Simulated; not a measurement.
# Molecular dynamics, with input and output: GaH5O (part 1 of 3)

The run: molecular dynamics of GaH5O. Method and program: RKS PBE/def2-mTZVP.

It belongs to a series of runs on one base structure; here: dynamics from the highest image of the converged band.

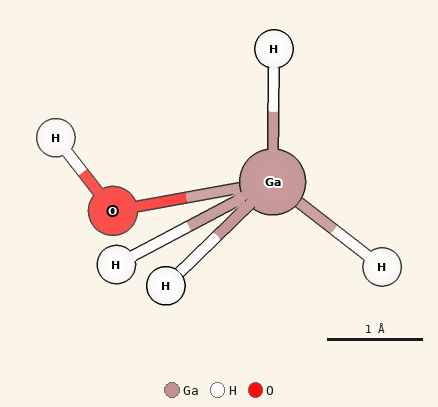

**Figure 1.** The input geometry (ball-and-stick view, seen at a tilt). Sticks mark near contacts.

**Input file**
```yaml
crystal:
  periodic: [false, false, false]
  atoms:
    - { symbol: Ga, position_ang: [0.043177, -0.196223, -0.150325] }
    - { symbol: H, position_ang: [-0.023206, -0.100697, 1.704341] }
    - { symbol: H, position_ang: [1.448959, 0.323133, -0.602224] }
    - { symbol: H, position_ang: [-1.40565, 0.117451, -0.669475] }
    - { symbol: O, position_ang: [0.203604, -2.053651, 0.584557] }
    - { symbol: H, position_ang: [-0.626442, -2.562005, 0.502717] }
    - { symbol: H, position_ang: [0.031959, -1.075809, 1.498008] }
basis:
  gaussian: { orbitals: def2-mTZVP }
hamiltonian:
  xc: pbe
md:
  timestep: 0.5
  n_steps: 200
  ensemble: nve
  temperature: 100.0
  initial_velocities: maxwell_boltzmann
  seed: 9365
```

Run on 1 thread of Intel Xeon (Sapphire Rapids), 32 GiB of memory available, shared host.

Command:
```bash
dft run input.yaml --threads 1 --pin off --max-ram 2048MiB --backend cpu --events-out ev --progress --plain --runs-dir out
```

**What the program printed**
```
Engine: dft, x86_64-unknown-linux-gnu
Functional definition: PBE
  parameter kappa = 0.804
  parameter beta = 0.06672455060314922
  exchange = pbe_x(kappa = kappa, mu = beta*pi^2/3)
  correlation = pbe_c(beta = beta)
747 factors; their error is unknown
mean field evaluation 1: about -54487.9890 eV, gradient 7.1e1 eV
mean field evaluation 2: about -54406.5478 eV, gradient 1.9e2 eV
mean field evaluation 4: about -54494.9703 eV, gradient 2.1e1 eV
mean field evaluation 8: about -54495.5053 eV, gradient 4.5e-2 eV
mean field evaluation 16: about -54495.4832 eV, gradient 2.6e-5 eV
mean field -54495.48321765 eV, -2002.6720698835 hartree, gradient 2.6e-5 eV, S^2 0.000000; 0 other end points of the search recorded, 0 dependent functions left out
the calculation of the forces begins
reference -54495.48325517 eV, -2002.6720712622 hartree; 22, 22 occupied and 53, 53 virtual orbitals, 747 factors
md step     0: t =     0.00 fs  T =   100.0 K  F+E_penalty+E_count = -54495.48321765 eV  E_kin = 0.064630 eV  conserved = -54495.41858765 eV  (25 SCF iters)
these checks for a lower state are left out or cut short: starts, cluster_reference, orbital_swaps, neighbouring_geometries, increment
747 factors; their error is unknown
mean field -54495.48299552 eV, -2002.6720617203 hartree, gradient 1.4e-5 eV, S^2 0.000000; 0 other end points of the search recorded, 0 dependent functions left out
the calculation of the forces begins
reference -54495.48303303 eV, -2002.6720630986 hartree; 22, 22 occupied and 53, 53 virtual orbitals, 747 factors
md step     1: t =     0.50 fs  T =    99.7 K  F+E_penalty+E_count = -54495.48299552 eV  E_kin = 0.064419 eV  conserved = -54495.41857618 eV  (28 SCF iters)
[... from here on the SCF iterations and repeated set-up lines of each step are left out, up to the last step ...]
md step     2: t =     1.00 fs  T =    98.0 K  F+E_penalty+E_count = -54495.48188482 eV  E_kin = 0.063331 eV  conserved = -54495.41855361 eV  (28 SCF iters)
md step     3: t =     1.50 fs  T =    95.5 K  F+E_penalty+E_count = -54495.48023176 eV  E_kin = 0.061708 eV  conserved = -54495.41852383 eV  (27 SCF iters)
md step     4: t =     2.00 fs  T =    92.9 K  F+E_penalty+E_count = -54495.47850120 eV  E_kin = 0.060010 eV  conserved = -54495.41849153 eV  (27 SCF iters)
md step     5: t =     2.50 fs  T =    90.9 K  F+E_penalty+E_count = -54495.47720353 eV  E_kin = 0.058743 eV  conserved = -54495.41846077 eV  (28 SCF iters)
md step     6: t =     3.00 fs  T =    90.4 K  F+E_penalty+E_count = -54495.47683026 eV  E_kin = 0.058396 eV  conserved = -54495.41843467 eV  (28 SCF iters)
md step     7: t =     3.50 fs  T =    91.9 K  F+E_penalty+E_count = -54495.47780714 eV  E_kin = 0.059392 eV  conserved = -54495.41841471 eV  (28 SCF iters)
md step     8: t =     4.00 fs  T =    96.0 K  F+E_penalty+E_count = -54495.48046849 eV  E_kin = 0.062067 eV  conserved = -54495.41840173 eV  (28 SCF iters)
md step     9: t =     4.50 fs  T =   103.1 K  F+E_penalty+E_count = -54495.48504410 eV  E_kin = 0.066648 eV  conserved = -54495.41839658 eV  (28 SCF iters)
md step    10: t =     5.00 fs  T =   113.3 K  F+E_penalty+E_count = -54495.49164978 eV  E_kin = 0.073250 eV  conserved = -54495.41840002 eV  (28 SCF iters)
md step    11: t =     5.50 fs  T =   126.7 K  F+E_penalty+E_count = -54495.50027727 eV  E_kin = 0.081864 eV  conserved = -54495.41841281 eV  (27 SCF iters)
md step    12: t =     6.00 fs  T =   142.9 K  F+E_penalty+E_count = -54495.51078612 eV  E_kin = 0.092351 eV  conserved = -54495.41843490 eV  (27 SCF iters)
md step    13: t =     6.50 fs  T =   161.6 K  F+E_penalty+E_count = -54495.52290911 eV  E_kin = 0.104445 eV  conserved = -54495.41846393 eV  (27 SCF iters)
md step    14: t =     7.00 fs  T =   182.3 K  F+E_penalty+E_count = -54495.53628847 eV  E_kin = 0.117793 eV  conserved = -54495.41849543 eV  (27 SCF iters)
md step    15: t =     7.50 fs  T =   204.3 K  F+E_penalty+E_count = -54495.55054971 eV  E_kin = 0.132028 eV  conserved = -54495.41852207 eV  (27 SCF iters)
md step    16: t =     8.00 fs  T =   227.3 K  F+E_penalty+E_count = -54495.56541094 eV  E_kin = 0.146875 eV  conserved = -54495.41853559 eV  (27 SCF iters)
md step    17: t =     8.50 fs  T =   251.1 K  F+E_penalty+E_count = -54495.58079745 eV  E_kin = 0.162267 eV  conserved = -54495.41853092 eV  (27 SCF iters)
md step    18: t =     9.00 fs  T =   276.0 K  F+E_penalty+E_count = -54495.59690800 eV  E_kin = 0.178399 eV  conserved = -54495.41850935 eV  (26 SCF iters)
md step    19: t =     9.50 fs  T =   302.8 K  F+E_penalty+E_count = -54495.61418132 eV  E_kin = 0.195701 eV  conserved = -54495.41848033 eV  (27 SCF iters)
md step    20: t =    10.00 fs  T =   332.2 K  F+E_penalty+E_count = -54495.63314398 eV  E_kin = 0.214686 eV  conserved = -54495.41845777 eV  (27 SCF iters)
md step    21: t =    10.50 fs  T =   364.8 K  F+E_penalty+E_count = -54495.65419423 eV  E_kin = 0.235741 eV  conserved = -54495.41845318 eV  (27 SCF iters)
md step    22: t =    11.00 fs  T =   400.7 K  F+E_penalty+E_count = -54495.67743140 eV  E_kin = 0.258963 eV  conserved = -54495.41846821 eV  (27 SCF iters)
md step    23: t =    11.50 fs  T =   439.6 K  F+E_penalty+E_count = -54495.70263694 eV  E_kin = 0.284144 eV  conserved = -54495.41849337 eV  (27 SCF iters)
md step    24: t =    12.00 fs  T =   481.1 K  F+E_penalty+E_count = -54495.72942411 eV  E_kin = 0.310910 eV  conserved = -54495.41851371 eV  (27 SCF iters)
md step    25: t =    12.50 fs  T =   524.4 K  F+E_penalty+E_count = -54495.75746869 eV  E_kin = 0.338950 eV  conserved = -54495.41851850 eV  (27 SCF iters)
md step    26: t =    13.00 fs  T =   569.7 K  F+E_penalty+E_count = -54495.78668312 eV  E_kin = 0.368177 eV  conserved = -54495.41850644 eV  (27 SCF iters)
md step    27: t =    13.50 fs  T =   617.0 K  F+E_penalty+E_count = -54495.81724155 eV  E_kin = 0.398755 eV  conserved = -54495.41848680 eV  (27 SCF iters)
md step    28: t =    14.00 fs  T =   666.8 K  F+E_penalty+E_count = -54495.84944094 eV  E_kin = 0.430966 eV  conserved = -54495.41847542 eV  (27 SCF iters)
md step    29: t =    14.50 fs  T =   719.4 K  F+E_penalty+E_count = -54495.88345757 eV  E_kin = 0.464969 eV  conserved = -54495.41848881 eV  (27 SCF iters)
md step    30: t =    15.00 fs  T =   774.5 K  F+E_penalty+E_count = -54495.91909145 eV  E_kin = 0.500553 eV  conserved = -54495.41853833 eV  (26 SCF iters)
md step    31: t =    15.50 fs  T =   830.8 K  F+E_penalty+E_count = -54495.95559627 eV  E_kin = 0.536973 eV  conserved = -54495.41862372 eV  (27 SCF iters)
md step    32: t =    16.00 fs  T =   886.5 K  F+E_penalty+E_count = -54495.99168951 eV  E_kin = 0.572960 eV  conserved = -54495.41872949 eV  (27 SCF iters)
md step    33: t =    16.50 fs  T =   939.2 K  F+E_penalty+E_count = -54496.02580562 eV  E_kin = 0.606981 eV  conserved = -54495.41882426 eV  (27 SCF iters)
md step    34: t =    17.00 fs  T =   986.7 K  F+E_penalty+E_count = -54496.05658505 eV  E_kin = 0.637715 eV  conserved = -54495.41886979 eV  (27 SCF iters)
md step    35: t =    17.50 fs  T =  1028.3 K  F+E_penalty+E_count = -54496.08344594 eV  E_kin = 0.664604 eV  conserved = -54495.41884192 eV  (27 SCF iters)
md step    36: t =    18.00 fs  T =  1064.8 K  F+E_penalty+E_count = -54496.10692129 eV  E_kin = 0.688168 eV  conserved = -54495.41875323 eV  (27 SCF iters)
md step    37: t =    18.50 fs  T =  1098.2 K  F+E_penalty+E_count = -54496.12843200 eV  E_kin = 0.709775 eV  conserved = -54495.41865689 eV  (27 SCF iters)
md step    38: t =    19.00 fs  T =  1130.8 K  F+E_penalty+E_count = -54496.14946711 eV  E_kin = 0.730852 eV  conserved = -54495.41861534 eV  (26 SCF iters)
md step    39: t =    19.50 fs  T =  1163.5 K  F+E_penalty+E_count = -54496.17065348 eV  E_kin = 0.752002 eV  conserved = -54495.41865185 eV  (27 SCF iters)
md step    40: t =    20.00 fs  T =  1195.6 K  F+E_penalty+E_count = -54496.19142114 eV  E_kin = 0.772690 eV  conserved = -54495.41873073 eV  (27 SCF iters)
md step    41: t =    20.50 fs  T =  1225.1 K  F+E_penalty+E_count = -54496.21053932 eV  E_kin = 0.791751 eV  conserved = -54495.41878866 eV  (27 SCF iters)
md step    42: t =    21.00 fs  T =  1250.6 K  F+E_penalty+E_count = -54496.22707229 eV  E_kin = 0.808288 eV  conserved = -54495.41878421 eV  (27 SCF iters)
md step    43: t =    21.50 fs  T =  1272.3 K  F+E_penalty+E_count = -54496.24103035 eV  E_kin = 0.822310 eV  conserved = -54495.41872006 eV  (27 SCF iters)
md step    44: t =    22.00 fs  T =  1291.5 K  F+E_penalty+E_count = -54496.25335033 eV  E_kin = 0.834717 eV  conserved = -54495.41863317 eV  (27 SCF iters)
md step    45: t =    22.50 fs  T =  1310.2 K  F+E_penalty+E_count = -54496.26533975 eV  E_kin = 0.846771 eV  conserved = -54495.41856919 eV  (27 SCF iters)
md step    46: t =    23.00 fs  T =  1329.7 K  F+E_penalty+E_count = -54496.27796451 eV  E_kin = 0.859403 eV  conserved = -54495.41856166 eV  (27 SCF iters)
md step    47: t =    23.50 fs  T =  1350.3 K  F+E_penalty+E_count = -54496.29131749 eV  E_kin = 0.872698 eV  conserved = -54495.41861975 eV  (27 SCF iters)
md step    48: t =    24.00 fs  T =  1370.5 K  F+E_penalty+E_count = -54496.30447200 eV  E_kin = 0.885747 eV  conserved = -54495.41872510 eV  (27 SCF iters)
md step    49: t =    24.50 fs  T =  1387.8 K  F+E_penalty+E_count = -54496.31578750 eV  E_kin = 0.896954 eV  conserved = -54495.41883356 eV  (27 SCF iters)
md step    50: t =    25.00 fs  T =  1399.8 K  F+E_penalty+E_count = -54496.32360581 eV  E_kin = 0.904714 eV  conserved = -54495.41889169 eV  (27 SCF iters)
md step    51: t =    25.50 fs  T =  1405.2 K  F+E_penalty+E_count = -54496.32707129 eV  E_kin = 0.908205 eV  conserved = -54495.41886620 eV  (28 SCF iters)
md step    52: t =    26.00 fs  T =  1404.7 K  F+E_penalty+E_count = -54496.32661244 eV  E_kin = 0.907839 eV  conserved = -54495.41877393 eV  (28 SCF iters)
md step    53: t =    26.50 fs  T =  1400.2 K  F+E_penalty+E_count = -54496.32364961 eV  E_kin = 0.904967 eV  conserved = -54495.41868290 eV  (28 SCF iters)
md step    54: t =    27.00 fs  T =  1393.9 K  F+E_penalty+E_count = -54496.31956313 eV  E_kin = 0.900900 eV  conserved = -54495.41866281 eV  (28 SCF iters)
md step    55: t =    27.50 fs  T =  1386.3 K  F+E_penalty+E_count = -54496.31465753 eV  E_kin = 0.895934 eV  conserved = -54495.41872399 eV  (28 SCF iters)
md step    56: t =    28.00 fs  T =  1375.8 K  F+E_penalty+E_count = -54496.30801192 eV  E_kin = 0.889205 eV  conserved = -54495.41880685 eV  (28 SCF iters)
md step    57: t =    28.50 fs  T =  1360.9 K  F+E_penalty+E_count = -54496.29836373 eV  E_kin = 0.879528 eV  conserved = -54495.41883549 eV  (26 SCF iters)
md step    58: t =    29.00 fs  T =  1340.7 K  F+E_penalty+E_count = -54496.28525554 eV  E_kin = 0.866479 eV  conserved = -54495.41877681 eV  (28 SCF iters)
md step    59: t =    29.50 fs  T =  1316.6 K  F+E_penalty+E_count = -54496.26956217 eV  E_kin = 0.850907 eV  conserved = -54495.41865511 eV  (28 SCF iters)
md step    60: t =    30.00 fs  T =  1291.4 K  F+E_penalty+E_count = -54496.25314689 eV  E_kin = 0.834620 eV  conserved = -54495.41852646 eV  (28 SCF iters)
md step    61: t =    30.50 fs  T =  1268.1 K  F+E_penalty+E_count = -54496.23800640 eV  E_kin = 0.819562 eV  conserved = -54495.41844441 eV  (28 SCF iters)
md step    62: t =    31.00 fs  T =  1248.6 K  F+E_penalty+E_count = -54496.22542668 eV  E_kin = 0.806988 eV  conserved = -54495.41843839 eV  (28 SCF iters)
md step    63: t =    31.50 fs  T =  1233.2 K  F+E_penalty+E_count = -54496.21551207 eV  E_kin = 0.797007 eV  conserved = -54495.41850481 eV  (28 SCF iters)
md step    64: t =    32.00 fs  T =  1220.2 K  F+E_penalty+E_count = -54496.20724140 eV  E_kin = 0.788633 eV  conserved = -54495.41860826 eV  (28 SCF iters)
md step    65: t =    32.50 fs  T =  1207.4 K  F+E_penalty+E_count = -54496.19903265 eV  E_kin = 0.780340 eV  conserved = -54495.41869225 eV  (28 SCF iters)
md step    66: t =    33.00 fs  T =  1192.8 K  F+E_penalty+E_count = -54496.18962603 eV  E_kin = 0.770922 eV  conserved = -54495.41870414 eV  (28 SCF iters)
md step    67: t =    33.50 fs  T =  1176.3 K  F+E_penalty+E_count = -54496.17888066 eV  E_kin = 0.760251 eV  conserved = -54495.41862998 eV  (28 SCF iters)
md step    68: t =    34.00 fs  T =  1159.6 K  F+E_penalty+E_count = -54496.16795388 eV  E_kin = 0.749437 eV  conserved = -54495.41851644 eV  (28 SCF iters)
md step    69: t =    34.50 fs  T =  1145.2 K  F+E_penalty+E_count = -54496.15857066 eV  E_kin = 0.740124 eV  conserved = -54495.41844636 eV  (28 SCF iters)
md step    70: t =    35.00 fs  T =  1134.6 K  F+E_penalty+E_count = -54496.15178037 eV  E_kin = 0.733308 eV  conserved = -54495.41847213 eV  (28 SCF iters)
md step    71: t =    35.50 fs  T =  1127.4 K  F+E_penalty+E_count = -54496.14718475 eV  E_kin = 0.728617 eV  conserved = -54495.41856750 eV  (28 SCF iters)
md step    72: t =    36.00 fs  T =  1121.3 K  F+E_penalty+E_count = -54496.14332842 eV  E_kin = 0.724677 eV  conserved = -54495.41865155 eV  (28 SCF iters)
md step    73: t =    36.50 fs  T =  1114.4 K  F+E_penalty+E_count = -54496.13890723 eV  E_kin = 0.720249 eV  conserved = -54495.41865788 eV  (28 SCF iters)
md step    74: t =    37.00 fs  T =  1106.6 K  F+E_penalty+E_count = -54496.13378658 eV  E_kin = 0.715208 eV  conserved = -54495.41857907 eV  (27 SCF iters)
md step    75: t =    37.50 fs  T =  1099.6 K  F+E_penalty+E_count = -54496.12914605 eV  E_kin = 0.710687 eV  conserved = -54495.41845900 eV  (29 SCF iters)
md step    76: t =    38.00 fs  T =  1096.2 K  F+E_penalty+E_count = -54496.12682736 eV  E_kin = 0.708470 eV  conserved = -54495.41835772 eV  (27 SCF iters)
md step    77: t =    38.50 fs  T =  1098.7 K  F+E_penalty+E_count = -54496.12840152 eV  E_kin = 0.710081 eV  conserved = -54495.41832065 eV  (28 SCF iters)
md step    78: t =    39.00 fs  T =  1108.0 K  F+E_penalty+E_count = -54496.13444684 eV  E_kin = 0.716084 eV  conserved = -54495.41836253 eV  (28 SCF iters)
md step    79: t =    39.50 fs  T =  1123.1 K  F+E_penalty+E_count = -54496.14431053 eV  E_kin = 0.725847 eV  conserved = -54495.41846390 eV  (28 SCF iters)
md step    80: t =    40.00 fs  T =  1141.6 K  F+E_penalty+E_count = -54496.15642050 eV  E_kin = 0.737844 eV  conserved = -54495.41857688 eV  (28 SCF iters)
md step    81: t =    40.50 fs  T =  1161.1 K  F+E_penalty+E_count = -54496.16904298 eV  E_kin = 0.750400 eV  conserved = -54495.41864338 eV  (28 SCF iters)
md step    82: t =    41.00 fs  T =  1179.9 K  F+E_penalty+E_count = -54496.18118011 eV  E_kin = 0.762553 eV  conserved = -54495.41862676 eV  (28 SCF iters)
md step    83: t =    41.50 fs  T =  1198.5 K  F+E_penalty+E_count = -54496.19310548 eV  E_kin = 0.774561 eV  conserved = -54495.41854497 eV  (28 SCF iters)
md step    84: t =    42.00 fs  T =  1218.6 K  F+E_penalty+E_count = -54496.20605919 eV  E_kin = 0.787588 eV  conserved = -54495.41847159 eV  (28 SCF iters)
md step    85: t =    42.50 fs  T =  1241.9 K  F+E_penalty+E_count = -54496.22112585 eV  E_kin = 0.802641 eV  conserved = -54495.41848477 eV  (28 SCF iters)
md step    86: t =    43.00 fs  T =  1267.9 K  F+E_penalty+E_count = -54496.23807400 eV  E_kin = 0.819475 eV  conserved = -54495.41859860 eV  (28 SCF iters)
md step    87: t =    43.50 fs  T =  1294.1 K  F+E_penalty+E_count = -54496.25514997 eV  E_kin = 0.836402 eV  conserved = -54495.41874840 eV  (29 SCF iters)
md step    88: t =    44.00 fs  T =  1317.0 K  F+E_penalty+E_count = -54496.27004088 eV  E_kin = 0.851195 eV  conserved = -54495.41884577 eV  (29 SCF iters)
md step    89: t =    44.50 fs  T =  1334.3 K  F+E_penalty+E_count = -54496.28120885 eV  E_kin = 0.862364 eV  conserved = -54495.41884467 eV  (29 SCF iters)
md step    90: t =    45.00 fs  T =  1345.9 K  F+E_penalty+E_count = -54496.28861636 eV  E_kin = 0.869855 eV  conserved = -54495.41876125 eV  (29 SCF iters)
md step    91: t =    45.50 fs  T =  1353.6 K  F+E_penalty+E_count = -54496.29351188 eV  E_kin = 0.874863 eV  conserved = -54495.41864919 eV  (28 SCF iters)
md step    92: t =    46.00 fs  T =  1360.1 K  F+E_penalty+E_count = -54496.29761108 eV  E_kin = 0.879046 eV  conserved = -54495.41856519 eV  (29 SCF iters)
md step    93: t =    46.50 fs  T =  1367.3 K  F+E_penalty+E_count = -54496.30220625 eV  E_kin = 0.883661 eV  conserved = -54495.41854487 eV  (29 SCF iters)
md step    94: t =    47.00 fs  T =  1375.5 K  F+E_penalty+E_count = -54496.30759887 eV  E_kin = 0.889007 eV  conserved = -54495.41859205 eV  (29 SCF iters)
md step    95: t =    47.50 fs  T =  1383.8 K  F+E_penalty+E_count = -54496.31304167 eV  E_kin = 0.894364 eV  conserved = -54495.41867781 eV  (27 SCF iters)
md step    96: t =    48.00 fs  T =  1390.2 K  F+E_penalty+E_count = -54496.31720428 eV  E_kin = 0.898454 eV  conserved = -54495.41874994 eV  (28 SCF iters)
md step    97: t =    48.50 fs  T =  1392.9 K  F+E_penalty+E_count = -54496.31899239 eV  E_kin = 0.900235 eV  conserved = -54495.41875745 eV  (28 SCF iters)
md step    98: t =    49.00 fs  T =  1392.0 K  F+E_penalty+E_count = -54496.31831893 eV  E_kin = 0.899632 eV  conserved = -54495.41868643 eV  (28 SCF iters)
md step    99: t =    49.50 fs  T =  1389.0 K  F+E_penalty+E_count = -54496.31628252 eV  E_kin = 0.897699 eV  conserved = -54495.41858343 eV  (28 SCF iters)
md step   100: t =    50.00 fs  T =  1386.2 K  F+E_penalty+E_count = -54496.31444158 eV  E_kin = 0.895911 eV  conserved = -54495.41853085 eV  (28 SCF iters)
md step   101: t =    50.50 fs  T =  1384.8 K  F+E_penalty+E_count = -54496.31357596 eV  E_kin = 0.894996 eV  conserved = -54495.41858027 eV  (29 SCF iters)
md step   102: t =    51.00 fs  T =  1383.6 K  F+E_penalty+E_count = -54496.31292477 eV  E_kin = 0.894221 eV  conserved = -54495.41870397 eV  (28 SCF iters)
md step   103: t =    51.50 fs  T =  1379.8 K  F+E_penalty+E_count = -54496.31060121 eV  E_kin = 0.891784 eV  conserved = -54495.41881711 eV  (28 SCF iters)
md step   104: t =    52.00 fs  T =  1370.9 K  F+E_penalty+E_count = -54496.30485173 eV  E_kin = 0.886002 eV  conserved = -54495.41884935 eV  (29 SCF iters)
md step   105: t =    52.50 fs  T =  1356.0 K  F+E_penalty+E_count = -54496.29514020 eV  E_kin = 0.876352 eV  conserved = -54495.41878847 eV  (28 SCF iters)
md step   106: t =    53.00 fs  T =  1336.4 K  F+E_penalty+E_count = -54496.28236829 eV  E_kin = 0.863694 eV  conserved = -54495.41867395 eV  (28 SCF iters)
md step   107: t =    53.50 fs  T =  1314.8 K  F+E_penalty+E_count = -54496.26829140 eV  E_kin = 0.849728 eV  conserved = -54495.41856334 eV  (29 SCF iters)
```

Cost: the PBE/def2-mTZVP dynamics run behind this (7 atoms in its input) took 3.7 min (wall time) on one thread of Intel Xeon Platinum 8488C (Sapphire Rapids). The machine was shared, and the program was a development build.
